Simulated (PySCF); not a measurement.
System: C3H7N.

Input file:

```
{"job": {"kind": "nmr", "xc": "PBE0", "basis": "pcSseg-2", "pop": false}, "charge": 0, "multiplicity": 1}
C      1.373781     0.009633    -0.093149
C     -0.006679    -0.266310     0.450292
C     -1.220555    -0.262854    -0.464503
N     -0.975618     0.736166     0.476225
H      1.873419    -0.920062    -0.408821
H      2.007640     0.482926     0.674242
H      1.320094     0.692522    -0.954569
H     -0.021324    -1.014842     1.264788
H     -2.019591    -1.001981    -0.281674
H     -1.049207    -0.059763    -1.535813
H     -1.281961     1.604563     0.872983
```

Launched as:

```sh
OMP_NUM_THREADS=1 python ens_run.py task.json out
```

Geometry: PBE0-D3(BJ)/def2-SVP.

The calculation used PBE0/pcSseg-2, SCF density, gas phase, non-relativistic (PySCF 2.14.0).

> Predict the electron density and electron localisation function between the atoms.

C–N (1.39 Å): ρ is about 2 e/Å³ halfway; the ELF peaks at about 0.85 between the atoms, as expected for localised, covalent bonding.
C–C (1.52 Å): the density is about 1.6 e/Å³ at the midpoint; the ELF peaks at about 0.85 between the atoms, as expected for a shared electron pair.
N–H (1.00 Å): ρ at the midpoint is about 2.9 e/Å³; the ELF climbs to about 1 towards the hydrogen, as it does in any bond to H (a covalent bond by its length).

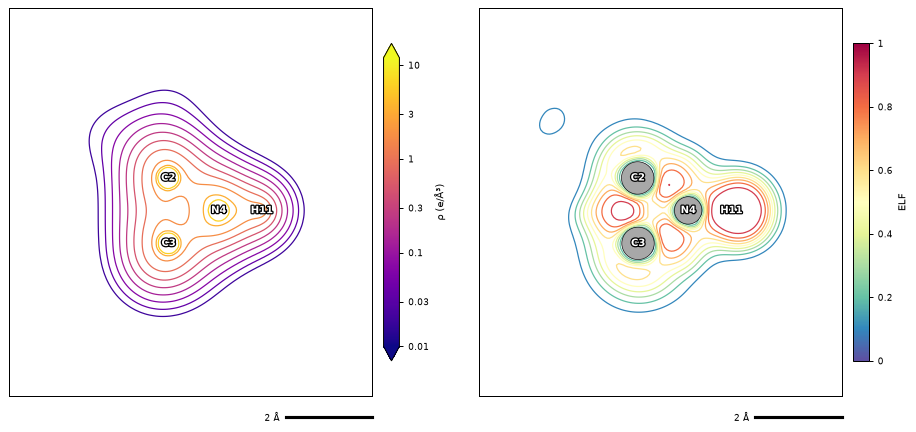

Computed electron density and electron localisation function on the plane of atoms C3, C2 and N4, in this order. Grey discs cover the atomic cores in the ELF map. 

Time and hardware: the PBE0/pcSseg-2 NMR shielding run behind this (11 atoms in its input) took 23 s (wall time) on one thread of Arm Neoverse V1, with a peak memory of 0.88 GiB. The host was shared, so the time is rough.
